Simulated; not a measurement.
**Converging the field response of a Li2O (111) film**

Aim: a convergence study of the equivalent conductor thickness of a Li2O (111) film, with the cost of each setting.

Method: plane-wave DFT, PBE, built-in PAW, in the first sound run; inputs show where later runs differ.

**1. Starting point**

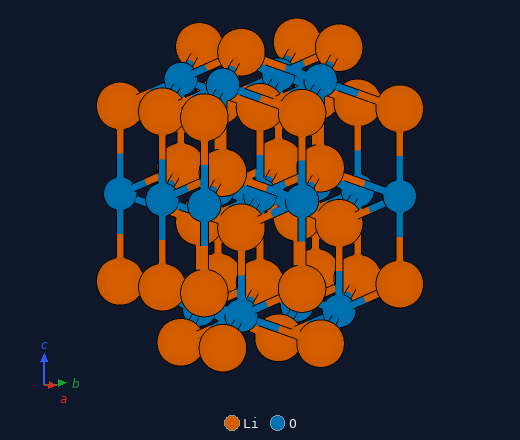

Start, viewed from the side, with the c axis up; lithium orange, oxygen blue. 2×2×1 cells are drawn. Some periodic images of atoms are drawn too.

The cell holds 9 atoms: 6 Li and 3 O. Its edges and angles: a = 3.267 Å, b = 3.267 Å, c = 24.668 Å, α = 90.0°, β = 90.0°, γ = 120.0°. It derives from Li2O (antifluorite Li2O). Vacuum lies along c.

**2. Single point, setting first choice**

The first choice: the default cutoff of 420 eV, a 12×12×1 mesh, 18 Å of vacuum, 0.1 V/Å and a tight threshold. Each later run changes one input against this one; other functionals and files bring their own cutoffs.

Input file input.yaml:

```yaml
crystal:
  lattice:
    - [3.26683333, 0.0, 0.0]
    - [-1.63341666, 2.82916065, 0.0]
    - [0.0, 0.0, 24.6683956091]
  atoms:
    - { symbol: Li, position: [0.66666667, 0.33333333, 0.3648392925] }
    - { symbol: O, position: [0.33333333, 0.66666667, 0.391871434] }
    - { symbol: Li, position: [0.0, 0.0, 0.4189035755] }
    - { symbol: Li, position: [0.33333333, 0.66666667, 0.4729678585] }
    - { symbol: O, position: [0.0, 0.0, 0.5] }
    - { symbol: Li, position: [0.66666667, 0.33333333, 0.5270321415] }
    - { symbol: Li, position: [0.0, 0.0, 0.5810964245] }
    - { symbol: O, position: [0.66666667, 0.33333333, 0.608128566] }
    - { symbol: Li, position: [0.33333333, 0.66666667, 0.6351607075] }
kpoints:
  mp_grid: { grid: [12, 12, 1] }
hamiltonian:
  xc: pbe
scf:
  occupations: { method: fixed }
  convergence: { dr2_threshold: 1.0e-10 }
efield:
  axis: 3
  dipole_correction: true
  ramp_position: 0.97
  ramp_width: 0.06
  amplitude: 0.1
output:
  write_potential: true
  write_density: true
  volumetric_format: npy
```

Started as:

```bash
$ dft run input.yaml --threads 2 --pin off --max-ram 3072MiB --backend cpu --events-out ev --progress --plain --runs-dir out
```

Numbers of over 12 decimals in the logs are rounded to 6 here.

What it wrote:

```text
Engine: dft, aarch64-unknown-linux-gnu
Pseudopotentials: kind: paw
Pseudopotential: Li, paw, valence charge 3, recommended cutoff 420 eV (normal), Li.paw
Pseudopotential: O, paw, valence charge 6, recommended cutoff 420 eV (normal), O.paw
Functional definition: PBE
  parameter kappa = 0.804
  parameter beta = 0.066725
  exchange = pbe_x(kappa = kappa, mu = beta*pi^2/3)
  correlation = pbe_c(beta = beta)
Crystal: 9 atoms, lattice volume = 227.995 Å³
Basis set: ecut = 420 eV, 4547 PW (Γ)
Bands: 27, of which v1, the nominal top of the filled ones, is band 18 counted from 1 (17 counted from 0)
Symmetry: 6 space group operations
k-points: 19 of 144 (time reversal used)
Non-local potential: Li, projectors of the file, l = 0: 3, l = 1: 2, l = 2: 1
Non-local potential: O, projectors of the file, l = 0: 2, l = 1: 2, l = 2: 1
PAW form: soft (Blöchl's): semilocal exchange-correlation on the pseudo side does not see the compensation charge
PAW one-centre angular grid: Li, 110 points (default); XC on 64 Gauss nodes
PAW one-centre angular grid: O, 110 points (default); XC on 64 Gauss nodes
Initial density: superposition of atomic densities (neutral atoms: chi_scale 0, normalization atom, screened)
Initial wavefunctions: pseudopotential atomic-orbital guess
Functional: x = pbe(κ = 0.804, μ = 0.219515), c = pbe(β = 0.066725)
SCF iter   1: F=—  HF=-2947.479349 eV  |F-HF|=—  |Δ(HF+E_count)|=         —  Δρ=8.72e-2  dr2=2.50e1  ethr=3.10e-3  p=0.050 e·Å  D=3.99e-2 V/Å  ΔV_dip=-0.98 eV  dr2_dipole=9.50e-4  V_vac-E_F(+/−)=16.72/15.45 eV  ⟨swp⟩=5.7  Hψ=2238  notcnv=0  defer=131
efield: sawtooth ramp at fractional position 0.9700 (set: `efield.ramp_position`, or a place that a band, a saddle search or an elastic batch's reference lends), width 0.0600; the density the first Hamiltonian is built on has a dipole p = 0.050 e·Å; the dipole correction subtracts the counter field D = 3.99e-2 V/Å, which shifts the + side's vacuum level by -0.98 eV against the − side's; the planar-averaged density in the ramp window peaks in size at 3.5e-6 e/Å³
preconditioner: auto → none  [insulator: Δε(μ)=7.290 eV  Ē_g=16.816 eV  n_scr=14 (ndim 8)  ℏωp=12.0 eV  f_vac=0.549  ε∞_Penn≈1.5]
SCF iter   2: F=—  HF=-2941.372931 eV  |F-HF|=—  |Δ(HF+E_count)|=    6.11e0  Δρ=8.03e-2  dr2=9.64e0  ethr=3.10e-3  p=0.026 e·Å  D=2.05e-2 V/Å  ΔV_dip=-0.50 eV  dr2_dipole=1.85e-3  V_vac-E_F(+/−)=4.80/3.05 eV  ⟨swp⟩=3.9  Hψ=1372  notcnv=0  defer=132  κ⁻¹=1.0e0(r=1)
SCF iter   3: F=—  HF=-2939.121332 eV  |F-HF|=—  |Δ(HF+E_count)|=    2.25e0  Δρ=1.15e-2  dr2=6.18e-1  ethr=3.10e-3  p=0.047 e·Å  D=3.75e-2 V/Å  ΔV_dip=-0.92 eV  dr2_dipole=6.28e-4  V_vac-E_F(+/−)=6.86/5.53 eV  ⟨swp⟩=2.9  Hψ=1064  notcnv=0  defer=124  κ⁻¹=3.6e-3(r=2)
SCF iter   4: F=—  HF=-2939.082078 eV  |F-HF|=—  |Δ(HF+E_count)|=   3.93e-2  Δρ=9.60e-3  dr2=5.12e-1  ethr=1.72e-3  p=0.012 e·Å  D=9.52e-3 V/Å  ΔV_dip=-0.23 eV  dr2_dipole=3.52e-3  V_vac-E_F(+/−)=3.15/1.13 eV  ⟨swp⟩=2.9  Hψ=1115  notcnv=0  defer=118  κ⁻¹=1.2e-3(r=3)
SCF iter   5: F=—  HF=-2938.987712 eV  |F-HF|=—  |Δ(HF+E_count)|=   9.44e-2  Δρ=4.69e-3  dr2=1.05e-1  ethr=1.42e-3  p=0.027 e·Å  D=2.16e-2 V/Å  ΔV_dip=-0.53 eV  dr2_dipole=3.52e-4  V_vac-E_F(+/−)=3.81/2.10 eV  ⟨swp⟩=2.1  Hψ=586  notcnv=0  defer=119  κ⁻¹=9.7e-5(r=4)
SCF iter   6: F=—  HF=-2938.963324 eV  |F-HF|=—  |Δ(HF+E_count)|=   2.44e-2  Δρ=8.64e-4  dr2=3.14e-3  ethr=2.92e-4  p=0.032 e·Å  D=2.50e-2 V/Å  ΔV_dip=-0.62 eV  dr2_dipole=2.06e-5  V_vac-E_F(+/−)=4.55/2.92 eV  ⟨swp⟩=2.6  Hψ=720  notcnv=0  defer=133  κ⁻¹=2.0e-5(r=5)
SCF iter   7: F=—  HF=-2938.962790 eV  |F-HF|=—  |Δ(HF+E_count)|=   5.35e-4  Δρ=4.00e-4  dr2=3.60e-4  ethr=8.71e-6  p=0.034 e·Å  D=2.71e-2 V/Å  ΔV_dip=-0.67 eV  dr2_dipole=6.78e-8  V_vac-E_F(+/−)=4.37/2.79 eV  ⟨swp⟩=2.4  Hψ=815  notcnv=0  defer=132  κ⁻¹=3.8e-6(r=6)
SCF iter   8: F=—  HF=-2938.962860 eV  |F-HF|=—  |Δ(HF+E_count)|=   7.02e-5  Δρ=2.06e-4  dr2=2.63e-4  ethr=9.99e-7  p=0.034 e·Å  D=2.72e-2 V/Å  ΔV_dip=-0.67 eV  dr2_dipole=1.07e-7  V_vac-E_F(+/−)=4.37/2.79 eV  ⟨swp⟩=2.1  Hψ=720  notcnv=0  defer=129  κ⁻¹=7.3e-7(r=7)
SCF iter   9: F=—  HF=-2938.962793 eV  |F-HF|=—  |Δ(HF+E_count)|=   6.71e-5  Δρ=4.50e-5  dr2=6.10e-6  ethr=7.29e-7  p=0.034 e·Å  D=2.70e-2 V/Å  ΔV_dip=-0.66 eV  dr2_dipole=4.37e-8  V_vac-E_F(+/−)=4.41/2.83 eV  ⟨swp⟩=2.0  Hψ=635  notcnv=0  defer=119  κ⁻¹=6.3e-8(r=8)
SCF iter  10: F=—  HF=-2938.962794 eV  |F-HF|=—  |Δ(HF+E_count)|=   9.72e-7  Δρ=1.58e-5  dr2=9.20e-7  ethr=1.70e-8  p=0.034 e·Å  D=2.71e-2 V/Å  ΔV_dip=-0.67 eV  dr2_dipole=3.39e-11  V_vac-E_F(+/−)=4.40/2.82 eV  ⟨swp⟩=2.0  Hψ=706  notcnv=0  defer=98  κ⁻¹=6.3e-8(r=8)
SCF iter  11: F=—  HF=-2938.962751 eV  |F-HF|=—  |Δ(HF+E_count)|=   4.26e-5  Δρ=3.76e-6  dr2=2.17e-8  ethr=2.56e-9  p=0.034 e·Å  D=2.71e-2 V/Å  ΔV_dip=-0.67 eV  dr2_dipole=5.12e-10  V_vac-E_F(+/−)=4.40/2.82 eV  ⟨swp⟩=2.3  Hψ=675  notcnv=0  defer=84  κ⁻¹=5.3e-8(r=8)
SCF iter  12: F=—  HF=-2938.962751 eV  |F-HF|=—  |Δ(HF+E_count)|=   1.41e-8  Δρ=1.22e-6  dr2=3.10e-9  ethr=6.04e-11  p=0.034 e·Å  D=2.71e-2 V/Å  ΔV_dip=-0.67 eV  dr2_dipole=2.39e-10  V_vac-E_F(+/−)=4.40/2.82 eV  ⟨swp⟩=2.0  Hψ=708  notcnv=0  defer=84  κ⁻¹=5.8e-8(r=8)
SCF iter  13: F=—  HF=-2938.962751 eV  |F-HF|=—  |Δ(HF+E_count)|=   1.06e-9  Δρ=5.38e-7  dr2=3.96e-10  ethr=8.62e-12  p=0.034 e·Å  D=2.71e-2 V/Å  ΔV_dip=-0.67 eV  dr2_dipole=1.08e-11  V_vac-E_F(+/−)=4.40/2.82 eV  ⟨swp⟩=2.0  Hψ=652  notcnv=0  defer=84  κ⁻¹=8.6e-9(r=8)
SCF iter  14: F=-2938.962751 eV  HF=-2938.962751 eV  |F-HF|=5.78e-11  |Δ(HF+E_count)|=  2.96e-10  Δρ=1.92e-7  dr2=4.75e-11  ethr=1.00e-12  p=0.034 e·Å  D=2.71e-2 V/Å  ΔV_dip=-0.67 eV  dr2_dipole=1.08e-12  V_vac-E_F(+/−)=4.40/2.82 eV  ⟨swp⟩=14.8  Hψ=2675  notcnv=0
SCF 1 converged in 14 iterations: F = -2938.962751 eV  dr2 = 4.75e-11
  greatest PAW one-centre occupation: 1.000 electrons in one spin orbital (limit 2), on the Li atom at site 6 (counted from 0), in its partial waves of l = 0
WARN: The output density's exchange-correlation potential varies sharply where the density is thin. Do not read a vacuum level from v_tot or v_xc, or from such a field of the output density. On a cell that repeats whose density bears no net charge and no dipole along the vacuum's axis use v_es (v_loc + v_h of the components); under efield.dipole_correction with no amplitude use v_es + v_field, which holds any externa [...]
SCF converged after 14 iterations
Stability not checked: this state was not tested for a lower state beside it, because the mixer in use, unlike msr1, does not test its closes by its own steps (another_mixer; see scf.mixing.algorithm and scf.lower_state_search)
Free energy (F): -2938.962751 eV
Harris-Foulkes:  -2938.962751 eV  (|F-HF|=5.78e-11)
Internal energy: -2938.962751 eV  (E = F + TS)
E sigma→0 (E₀):  -2938.962751 eV
Fermi energy:    -1.496341 eV
Dipole field:    D = 0.027059 V/Å  (p = 0.034094 e·Å, saw-weighted, corrected)
Work function:   not extracted (applied field tilts the vacuum); planar V_es + V_field profile in the machine report
Levels:          The Fermi level and band energies are counted from a zero that moves with the ramp; work functions are not
--- Per-component energies (eV) ---
  E_band       = -681.830186
  E_kinetic    = 664.319726
  E_local      = -26134.886744  (includes V_loc(G=0)·N_el)
  E_nonlocal   = -54.572535
  E_hartree    = 12699.444452
  E_xc         = -291.345340
  E_vxc        = -372.712347  (∫ρ·V_xc dr)
  E_paw        = -600.271312  (= ΣΔE_a)
  E_vpaw       = -182.872277  (= ΣTr[D̂ρ^β])
  E_aug_tail   = 0.007737  (compensation charges beyond the density's cutoff)
  E_efield     = -0.002948  (sawtooth field / dipole correction)
  E_vefield    = -0.002487  (∫n·V_field dr)
  E_ewald      = 10778.344211
  E_smearing   = -0.000000  (= −TS)
  E_closure    = 0.000000  (closes the sum)
  Σ components = -2938.962751   (vs F -2938.962751, Δ=0.00e0)
--- Band table (eV; the first three rows and the last of 19) ---
  k-point 0: bands = [... 14 lower, -1.6713, -1.6713, -1.4963, -1.4963, 0.9321, 1.4431, 1.9851, 3.0304, ... 5 higher]
  k-point 1: bands = [... 14 lower, -1.7776, -1.7206, -1.6425, -1.5324, 1.0514, 1.5597, 2.1133, 3.1552, ... 5 higher]
  k-point 2: bands = [... 14 lower, -2.0442, -1.8553, -1.8464, -1.6327, 1.4033, 1.9038, 2.4955, 3.5276, ... 5 higher]
  k-point 18: bands = [... 14 lower, -2.7228, -2.5034, -2.3236, -2.1669, 5.6804, 5.8224, 5.9814, 6.3040, ... 5 higher]
```

The job ended after 7.6 s (2 threads of Arm Neoverse V2, shared host; peak memory 0.43 GiB; 15 s of CPU time).

This step gave:

```yaml
gap_on_the_k_mesh: 2.428 eV
dipole_along_the_normal: 0.03409 e·Å
equivalent_conductor_thickness_p_eps_0ae: 6.675 Å
```

Running mean over 2.667 Å of the planar mean, with the applied field; the ramp of the sawtooth is left out. The electron's electrostatic potential energy less the highest filled level by z:

| z (Å) | electron's electrostatic potential energy less the highest filled level (eV) |
| --- | --- |
| 4 | 3.15 |
| 5 | 3.25 |
| 6 | 3.33 |
| 7 | 3.26 |
| 8 | 1.79 |
| 9 | -0.874 |
| 10 | -1.66 |
| 11 | -1.66 |
| 12 | -1.63 |
| 13 | -1.59 |
| 14 | -1.56 |
| 15 | -1.42 |
| 16 | 0.0912 |
| 17 | 2.87 |
| 18 | 3.80 |
| 19 | 3.97 |
| 20 | 4.08 |
| 21 | 4.18 |

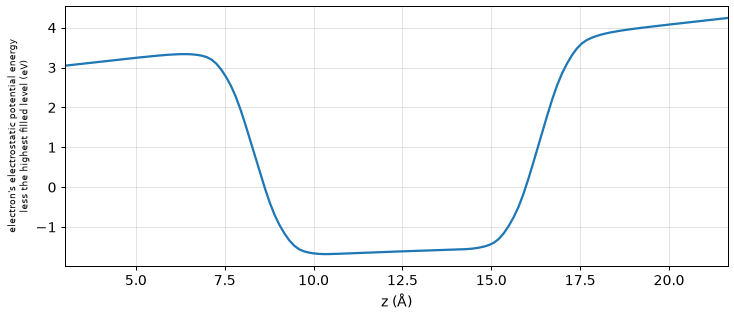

Electron's electrostatic potential energy less the highest filled level against z.

The dipole corresponds to a conductor 6.675 Å thick.

**3. Single point, box 24.7 Å**

Edit input.yaml of step 2 so:

```diff
@@ -28,2 +28,4 @@
   amplitude: 0.1
+basis:
+  ecutwfc: "250 eV"
 output:
```

What it wrote:

```text
Warning: basis.ecutwfc = 250 eV is below the records' recommended 420 eV, and the density's cutoff is lower with it unless basis.ecutrho_ratio is high enough to keep the records' density cutoff: compare with a run at a higher cutoff
[...]
k-point 0: bands = [... 14 lower, -1.6712, -1.6712, -1.4863, -1.4863, 0.8623, 1.3821, 1.7489, 2.8237, ... 5 higher]
  k-point 1: bands = [... 14 lower, -1.7766, -1.7317, -1.6443, -1.5138, 0.9792, 1.4948, 1.8763, 2.9472, ... 5 higher]
  k-point 2: bands = [... 14 lower, -2.0712, -1.8635, -1.8604, -1.6224, 1.3322, 1.8385, 2.2580, 3.3203, ... 5 higher]
  k-point 18: bands = [... 14 lower, -2.7822, -2.5667, -2.3771, -2.2201, 5.6419, 5.7824, 5.9319, 6.2531, ... 5 higher]
[key lines of the parts left out:]
SCF converged after 13 iterations
Free energy (F): -2933.187672 eV
Fermi energy:    -1.486297 eV
Dipole field:    D = 0.027273 V/Å  (p = 0.034363 e·Å, saw-weighted, corrected)
```

Wall time 3.8 s (2 threads); peak memory 0.31 GiB; 7.4 s of CPU time.

The dipole corresponds to a conductor 6.728 Å thick, +0.79 % from the first choice, at 0.49 times its CPU time.

**4. Run, box 24.7 Å**

Edit input.yaml of step 3 so:

```diff
@@ -29,3 +29,3 @@
 basis:
-  ecutwfc: "250 eV"
+  ecutwfc: "330 eV"
 output:
```

What it wrote:

```text
[...]
Crystal: 9 atoms, lattice volume = 227.995 Å³
Basis set: ecut = 330 eV, 3097 PW (Γ)
Bands: 27, of which v1, the nominal top of the filled ones, is band 18 counted from 1 (17 counted from 0)
Symmetry: 6 space group operations
k-points: 19 of 144 (time reversal used)
[...]
k-point 0: bands = [... 14 lower, -1.6767, -1.6767, -1.5018, -1.5018, 0.9202, 1.4342, 1.9245, 2.9795, ... 5 higher]
  k-point 1: bands = [... 14 lower, -1.7817, -1.7251, -1.6464, -1.5367, 1.0399, 1.5512, 2.0528, 3.1044, ... 5 higher]
  k-point 2: bands = [... 14 lower, -2.0456, -1.8602, -1.8487, -1.6366, 1.3923, 1.8954, 2.4350, 3.4771, ... 5 higher]
  k-point 18: bands = [... 14 lower, -2.7259, -2.5083, -2.3290, -2.1722, 5.6775, 5.8197, 5.9762, 6.2992, ... 5 higher]
[key lines of the parts left out:]
SCF converged after 14 iterations
Free energy (F): -2938.423737 eV
Fermi energy:    -1.501842 eV
Dipole field:    D = 0.027068 V/Å  (p = 0.034106 e·Å, saw-weighted, corrected)
```

Wall time 6.3 s (2 threads); peak memory 0.36 GiB; 12 s of CPU time.

The dipole corresponds to a conductor 6.677 Å thick, +0.03 % from the first choice, at 0.82 times its CPU time.

**5. Run, box 24.7 Å (run 2)**

Edit input.yaml of step 4 so:

```diff
@@ -29,3 +29,3 @@
 basis:
-  ecutwfc: "330 eV"
+  ecutwfc: "600 eV"
 output:
```

What it wrote:

```text
[...]
Crystal: 9 atoms, lattice volume = 227.995 Å³
Basis set: ecut = 600 eV, 7683 PW (Γ)
Bands: 27, of which v1, the nominal top of the filled ones, is band 18 counted from 1 (17 counted from 0)
Symmetry: 6 space group operations
k-points: 19 of 144 (time reversal used)
[...]
k-point 0: bands = [... 14 lower, -1.6709, -1.6709, -1.4957, -1.4957, 0.9323, 1.4432, 1.9963, 3.0391, ... 5 higher]
  k-point 1: bands = [... 14 lower, -1.7771, -1.7201, -1.6420, -1.5318, 1.0516, 1.5598, 2.1245, 3.1639, ... 5 higher]
  k-point 2: bands = [... 14 lower, -2.0440, -1.8550, -1.8461, -1.6322, 1.4035, 1.9039, 2.5066, 3.5362, ... 5 higher]
  k-point 18: bands = [... 14 lower, -2.7226, -2.5032, -2.3236, -2.1669, 5.6807, 5.8226, 5.9815, 6.3041, ... 5 higher]
[key lines of the parts left out:]
SCF converged after 14 iterations
Free energy (F): -2938.980770 eV
Fermi energy:    -1.495739 eV
Dipole field:    D = 0.027058 V/Å  (p = 0.034093 e·Å, saw-weighted, corrected)
```

Run time: 12 s. Hardware: 2 threads; peak memory 0.56 GiB.

The dipole corresponds to a conductor 6.675 Å thick, -0.00 % from the first choice, at 1.6 times its CPU time.

**6. Single point, box 24.7 Å (run 2)**

Edit input.yaml of step 5 so:

```diff
@@ -16,3 +16,3 @@
 kpoints:
-  mp_grid: { grid: [12, 12, 1] }
+  mp_grid: { grid: [1, 1, 1] }
 hamiltonian:
@@ -28,4 +28,2 @@
   amplitude: 0.1
-basis:
-  ecutwfc: "600 eV"
 output:
```

What it wrote:

```text
[...]
Crystal: 9 atoms, lattice volume = 227.995 Å³
Basis set: ecut = 420 eV, 4547 PW (Γ)
Bands: 27, of which v1, the nominal top of the filled ones, is band 18 counted from 1 (17 counted from 0)
Symmetry: 6 space group operations
k-points: 1
[...]
Internal energy: -2929.314390 eV  (E = F + TS)
E sigma→0 (E₀):  -2929.314390 eV
Fermi energy:    -1.839811 eV
Dipole field:    D = 0.034055 V/Å  (p = 0.042908 e·Å, saw-weighted, corrected)
Work function:   not extracted (applied field tilts the vacuum); planar V_es + V_field profile in the machine report
[...]
--- Band table (eV) ---
  k-point 0: bands = [... 14 lower, -1.9772, -1.9772, -1.8398, -1.8398, 0.9541, 1.2752, 2.5966, 3.2611, ... 5 higher]
[key lines of the parts left out:]
SCF converged after 15 iterations
Free energy (F): -2929.314390 eV
```

Elapsed: 0.71 s, on 2 threads; peak memory 0.29 GiB; 1.2 s of CPU time.

The dipole corresponds to a conductor 8.401 Å thick, +25.85 % from the first choice, at 0.082 times its CPU time.

**7. Single point, box 24.7 Å (run 3)**

Edit input.yaml of step 6 so:

```diff
@@ -16,3 +16,3 @@
 kpoints:
-  mp_grid: { grid: [1, 1, 1] }
+  mp_grid: { grid: [2, 2, 1] }
 hamiltonian:
```

What it wrote:

```text
[...]
Crystal: 9 atoms, lattice volume = 227.995 Å³
Basis set: ecut = 420 eV, 4547 PW (Γ)
Bands: 27, of which v1, the nominal top of the filled ones, is band 18 counted from 1 (17 counted from 0)
Symmetry: 6 space group operations
k-points: 2 of 4
[...]
Fermi energy:    -1.403384 eV
Dipole field:    D = 0.028708 V/Å  (p = 0.036172 e·Å, saw-weighted, corrected)
Work function:   not extracted (applied field tilts the vacuum); planar V_es + V_field profile in the machine report
[...]
--- Band table (eV) ---
  k-point 0: bands = [... 14 lower, -1.5709, -1.5709, -1.4034, -1.4034, 0.9341, 1.4248, 2.0073, 3.0259, ... 5 higher]
  k-point 1: bands = [... 14 lower, -2.2763, -2.2036, -1.9637, -1.8843, 3.7636, 4.5392, 5.2375, 5.5277, ... 5 higher]
[key lines of the parts left out:]
SCF converged after 14 iterations
Free energy (F): -2938.364545 eV
```

It took 0.83 s on 2 threads; peak memory 0.34 GiB; 1.5 s of CPU time.

The dipole corresponds to a conductor 7.082 Å thick, +6.10 % from the first choice, at 0.098 times its CPU time.

**8. Single point, box 24.7 Å (run 4)**

Edit input.yaml of step 7 so:

```diff
@@ -16,3 +16,3 @@
 kpoints:
-  mp_grid: { grid: [2, 2, 1] }
+  mp_grid: { grid: [6, 6, 1] }
 hamiltonian:
```

What it wrote:

```text
[...]
Crystal: 9 atoms, lattice volume = 227.995 Å³
Basis set: ecut = 420 eV, 4547 PW (Γ)
Bands: 27, of which v1, the nominal top of the filled ones, is band 18 counted from 1 (17 counted from 0)
Symmetry: 6 space group operations
k-points: 7 of 36 (time reversal used)
[...]
k-point 0: bands = [... 14 lower, -1.6712, -1.6712, -1.4962, -1.4962, 0.9321, 1.4431, 1.9851, 3.0304, ... 5 higher]
  k-point 1: bands = [... 14 lower, -2.0441, -1.8552, -1.8463, -1.6325, 1.4034, 1.9039, 2.4956, 3.5277, ... 5 higher]
  k-point 2: bands = [... 14 lower, -2.3731, -2.2044, -1.9117, -1.9078, 2.7625, 3.2163, 3.9921, 4.6386, ... 5 higher]
  k-point 6: bands = [... 14 lower, -2.7227, -2.5033, -2.3235, -2.1667, 5.6805, 5.8225, 5.9815, 6.3041, ... 5 higher]
[key lines of the parts left out:]
SCF converged after 14 iterations
Free energy (F): -2938.962689 eV
Fermi energy:    -1.496211 eV
Dipole field:    D = 0.027057 V/Å  (p = 0.034091 e·Å, saw-weighted, corrected)
```

Wall time 2.8 s (2 threads); peak memory 0.37 GiB; 5.3 s of CPU time.

The dipole corresponds to a conductor 6.675 Å thick, -0.01 % from the first choice, at 0.35 times its CPU time.

**9. Run, box 24.7 Å (run 3)**

Edit input.yaml of step 8 so:

```diff
@@ -16,3 +16,3 @@
 kpoints:
-  mp_grid: { grid: [6, 6, 1] }
+  mp_grid: { grid: [24, 24, 1] }
 hamiltonian:
```

What it wrote:

```text
[...]
Crystal: 9 atoms, lattice volume = 227.995 Å³
Basis set: ecut = 420 eV, 4547 PW (Γ)
Bands: 27, of which v1, the nominal top of the filled ones, is band 18 counted from 1 (17 counted from 0)
Symmetry: 6 space group operations
k-points: 61 of 576 (time reversal used)
[...]
k-point 0: bands = [... 14 lower, -1.6713, -1.6713, -1.4963, -1.4963, 0.9321, 1.4431, 1.9851, 3.0304, ... 5 higher]
  k-point 1: bands = [... 14 lower, -1.6999, -1.6838, -1.5356, -1.5054, 0.9621, 1.4724, 2.0172, 3.0616, ... 5 higher]
  k-point 2: bands = [... 14 lower, -1.7776, -1.7206, -1.6425, -1.5324, 1.0514, 1.5597, 2.1133, 3.1552, ... 5 higher]
  k-point 60: bands = [... 14 lower, -2.7228, -2.5034, -2.3236, -2.1669, 5.6804, 5.8224, 5.9814, 6.3040, ... 5 higher]
[key lines of the parts left out:]
SCF converged after 14 iterations
Free energy (F): -2938.962737 eV
Fermi energy:    -1.496339 eV
Dipole field:    D = 0.027059 V/Å  (p = 0.034094 e·Å, saw-weighted, corrected)
```

The job ended after 23 s (2 threads; peak memory 0.66 GiB; 46 s of CPU time).

The dipole corresponds to a conductor 6.675 Å thick, -0.00 % from the first choice, at 3.1 times its CPU time.

(Part 1 of 3 ends here.)

[Logs are printed without paths, hosts, clocks, repeated set-up lines and the standing remarks that a program may print on its own settings, such as how far it seeks lower states.]

[Hosts, paths, dates, database ids (printed as entryN), source tags and the programs' standing remarks are cut or masked in the printed files.]

[Maps of the electrostatic potential energy from the program leave out the sawtooth potential of an applied field or a dipole correction, so their vacuum need not be flat; planar profiles and work functions include it.]
